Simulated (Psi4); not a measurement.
**doublet [CH2I2]+ at 3 levels**

We compute a comparison of 3 runs (UBLYP/def2-SVP, USVWN5/def2-SVP, UTPSS/def2-SVP) of doublet [CH2I2]+. 

Program for the calculation: Psi4 1.11.

10 further runs of the same task are left out: 9 that didn't finish, 1 set aside as unsound or not needed.

## 1. The molecule

The species is [CH2I2]+ (5 atoms), meant as a doublet with charge +1. As SMILES of the parent species, `ICI`. Geometry: relaxed at PBE0-D4/def2-TZVP. That shape belongs to the parent species and isn't relaxed for this state.

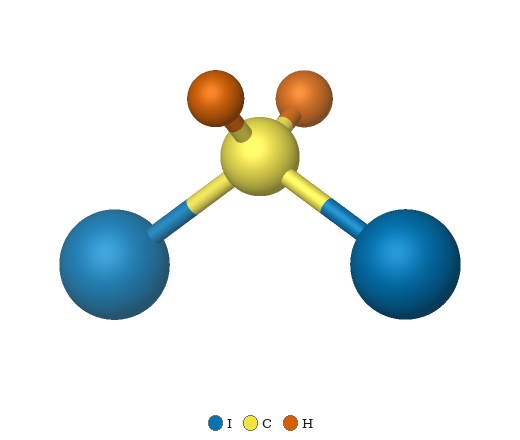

The structure, seen from a chosen angle (iodine blue, carbon yellow, hydrogen orange).

## 2. Energy and gradient at UBLYP/def2-SVP (core potential) (run 1)

Contents of ch2i2.xyz:

```xyz
5
CH2I2
I     -0.649400    -0.998600     1.624400
C     -0.133200     0.090700    -0.122200
I      1.923900     0.045000    -0.642100
H     -0.403500     1.126400     0.047700
H     -0.688000    -0.337100    -0.949100
```

Contents of run.py:

```python
import psi4

psi4.set_memory('1600 MB')
psi4.set_num_threads(1)
psi4.core.set_output_file('output.dat', False)

with open('ch2i2.xyz') as f:
    atoms = ''.join(f.readlines()[2:])
geom = psi4.geometry('1 2\n' + atoms + 'symmetry c1')

psi4.set_options({
    'basis': 'def2-SVP',
    'reference': 'uks',
    'puream': True,
    'e_convergence': 1e-09,
    'd_convergence': 1e-06,
    'scf_type': 'pk',
    'dft_radial_points': 99,
    'dft_spherical_points': 590,
    'maxiter': 100,
    'soscf': True,
    'soscf_start_convergence': 0.001,
})

result, w = psi4.gradient('blyp', return_wfn=True)
psi4.oeprop(w, 'DIPOLE', 'MAYER_INDICES', 'LOWDIN_CHARGES', title='BLYP')
print('gradient / Eh bohr^-1')
print(result.np.round(6))
print(f'energy = {w.energy():.10f} Eh')
```

The run is started by

```
python run.py
```

output.dat:

```text
[...]
    !!!  WARNING: ECP capability is in beta. Please check occupations closely.  !!!
[...]
  Running in c1 symmetry.
[...]
  Nuclear repulsion =  193.142789874403377
[...]
  Multiplicity = 2
[...]
  Nalpha       = 29
  Nbeta        = 28
[...]
    Number of basis functions: 76
[...]
   @UKS iter   1:  -633.97475827037783   -4.83803e+00   8.45552e-03 DIIS/ADIIS
[...]
   @UKS iter  32:  -634.20444393770276   -8.90054e-10   2.87915e-07 SOKS, nmicro=conv
[...]
   @S^2 Observed:                7.513665130E-01
[...]
  @UKS Final Energy:  -634.20444393770276
   => Energetics <=
    Nuclear Repulsion Energy =            193.1427898744033769
    One-Electron Energy =               -1459.9132155804695685
    Two-Electron Energy =                 682.7568206939986339
    DFT Exchange-Correlation Energy =     -50.1908389256353118
    Empirical Dispersion Energy =           0.0000000000000000
    VV10 Nonlocal Energy =                  0.0000000000000000
    Total Energy =                       -634.2044439377027629
[...]
  -Total Gradient:
     Atom            X                  Y                   Z
    ------   -----------------  -----------------  -----------------
       1        0.008251567786     0.007708091968    -0.013671849104
       2       -0.003557015783     0.002602529002    -0.002815895922
       3       -0.015872619255    -0.002082005278     0.007586723879
       4        0.004243936435    -0.011040146137    -0.000267643482
       5        0.006936873624     0.002809506255     0.009170853702
[...]
```

The script printed:

```text
gradient / Eh bohr^-1
[[ 0.008252  0.007708 -0.013672]
 [-0.003557  0.002603 -0.002816]
 [-0.015873 -0.002082  0.007587]
 [ 0.004244 -0.01104  -0.000268]
 [ 0.006937  0.00281   0.009171]]
energy = -634.2044439377 Eh
```

Run time: 2.9 min. Hardware: 1 thread of Intel Xeon Platinum 8488C (Sapphire Rapids), shared host; peak memory 0.78 GiB.

## 3. Energy and gradient at USVWN5/def2-SVP (core potential) (run 2)

Contents of calc.in:

```
memory 1600 MB

molecule m {
  1 2
  I     -0.649400    -0.998600     1.624400
  C     -0.133200     0.090700    -0.122200
  I      1.923900     0.045000    -0.642100
  H     -0.403500     1.126400     0.047700
  H     -0.688000    -0.337100    -0.949100
  symmetry c1
}

set {
  basis                   def2-SVP
  reference               uks
  puream                  true
  e_convergence           1e-09
  d_convergence           1e-06
  scf_type                pk
  dft_radial_points       99
  dft_spherical_points    590
  maxiter                 100
  soscf                   true
  soscf_start_convergence 0.001
}

energy_value, wavefunction = gradient('scf', dft_functional={"name": "SVWN5", "x_functionals": {"LDA_X": {}}, "c_functionals": {"LDA_C_VWN": {}}}, return_wfn=True)
oeprop(wavefunction, 'MULLIKEN_CHARGES', 'WIBERG_LOWDIN_INDICES', 'MAYER_INDICES', title='SCF')
print_variables()
```

The run is started by

```
psi4 -i calc.in -o calc.out -n 1
```

calc.out:

```text
[...]
    !!!  WARNING: ECP capability is in beta. Please check occupations closely.  !!!
[...]
  Running in c1 symmetry.
[...]
  Nuclear repulsion =  193.142789874403377
[...]
  Multiplicity = 2
[...]
  Nalpha       = 29
  Nbeta        = 28
[...]
    Number of basis functions: 76
[...]
   @UKS iter   1:  -632.91953989806109   -4.81651e+00   8.13686e-03 ADIIS/DIIS
[...]
   @UKS iter  31:  -633.13567133656102   -6.85759e-10   2.51749e-07 SOKS, nmicro=conv
[...]
   @S^2 Observed:                7.508501105E-01
[...]
  @UKS Final Energy:  -633.13567133656102
   => Energetics <=
    Nuclear Repulsion Energy =            193.1427898744033769
    One-Electron Energy =               -1459.7133813887180622
    Two-Electron Energy =                 682.5024950284274610
    DFT Exchange-Correlation Energy =     -49.0675748506738856
    Empirical Dispersion Energy =           0.0000000000000000
    VV10 Nonlocal Energy =                  0.0000000000000000
    Total Energy =                       -633.1356713365610176
[...]
  -Total Gradient:
     Atom            X                  Y                   Z
    ------   -----------------  -----------------  -----------------
       1        0.001952462548    -0.001211941107     0.001212035427
       2       -0.017977671752     0.013225593386    -0.014298572567
       3        0.001564364642    -0.001366801016     0.001571157962
       4        0.005265738603    -0.015425072876    -0.001128133607
       5        0.009192754878     0.004779949528     0.012641646401
[...]
```

Wall time 2.4 min (1 thread of Intel Xeon Platinum 8488C (Sapphire Rapids), shared host); peak memory 0.41 GiB.

## 4. The energy at UTPSS/def2-SVP (core potential) (run 3)

Contents of calc.inp:

```
memory 1600 mb

molecule molecule1 {
  1 2
  I
  C 1 2.12218
  I 2 2.122274 1 115.23525
  H 2 1.083791 1 107.50754 3 -119.81979
  H 2 1.08378 4 111.66321 3 -117.6841
  symmetry c1
  no_reorient
  no_com
}

set {
  basis                def2-SVP
  reference            uks
  puream               true
  e_convergence        1e-09
  d_convergence        1e-08
  scf_type             pk
  dft_radial_points    99
  dft_spherical_points 590
  maxiter              200
}

energy("tpss")
print_variables()
```

The run is started by

```
psi4 -i calc.inp -o calc.out -n 1
```

calc.out:

```text
[...]
    !!!  WARNING: ECP capability is in beta. Please check occupations closely.  !!!
[...]
  Running in c1 symmetry.
[...]
  Nuclear repulsion =  193.142774273862130
[...]
  Multiplicity = 2
[...]
  Nalpha       = 29
  Nbeta        = 28
[...]
    Number of basis functions: 76
[...]
   @UKS iter   1:  -633.93023448423128   -4.91400e+00   7.78604e-03 DIIS/ADIIS
[...]
   @UKS iter  17:  -634.11947563911792   -2.16005e-12   6.34286e-09 DIIS
[...]
   @S^2 Observed:                7.520767804E-01
[...]
  @UKS Final Energy:  -634.11947563911792
   => Energetics <=
    Nuclear Repulsion Energy =            193.1427742738621305
    One-Electron Energy =               -1459.7793514516547475
    Two-Electron Energy =                 682.6104494435486458
    DFT Exchange-Correlation Energy =     -50.0933479048740224
    Empirical Dispersion Energy =           0.0000000000000000
    VV10 Nonlocal Energy =                  0.0000000000000000
    Total Energy =                       -634.1194756391179226
[...]
 Multipole Moments:
 ------------------------------------------------------------------------------------
     Multipole            Electronic (a.u.)      Nuclear  (a.u.)        Total (a.u.)
 ------------------------------------------------------------------------------------
 L = 1.  Multiply by 2.5417464519 to convert [e a0] to [Debye]
 Dipole X            :          0.0000473           -0.0000583           -0.0000110
 Dipole Y            :        -10.0083090           10.5242009            0.5158918
 Dipole Z            :         -6.3468841            6.6740386            0.3271545
 Magnitude           :                                                    0.6108801
[...]
```

It took 42 s on 1 thread of Intel Xeon Platinum 8488C (Sapphire Rapids), shared host; peak memory 0.92 GiB.

## 5. The series

```
run                             level                 properties      task  energy (Eh)  HOMO energy (eV)  LUMO energy (eV)   ⟨S²⟩  wall time
  1   UBLYP/def2-SVP (core potential)    (dipole, mayer, lowdin)  gradient  -634.204444            -11.79            -11.76  0.751    2.9 min
  2  USVWN5/def2-SVP (core potential)  (mulliken, wiberg, mayer)  gradient  -633.135671            -12.23            -12.09  0.751    2.4 min
  3   UTPSS/def2-SVP (core potential)                          –    energy  -634.119476            -12.09            -11.98  0.752       42 s
```

## 6. Outcome

| quantity | value |
| --- | --- |
| run 3: total energy | -634.11948 Eh |
| run 3: HOMO energy (highest over α and β) | -12.09 eV |
| run 3: LUMO energy (lowest over α and β) | -11.98 eV |
| run 3: ⟨S²⟩ | 0.752 |

What this shows: Totals of different functionals can't be ranked against each other. All runs together took 6 min, the longest 2.9 min.
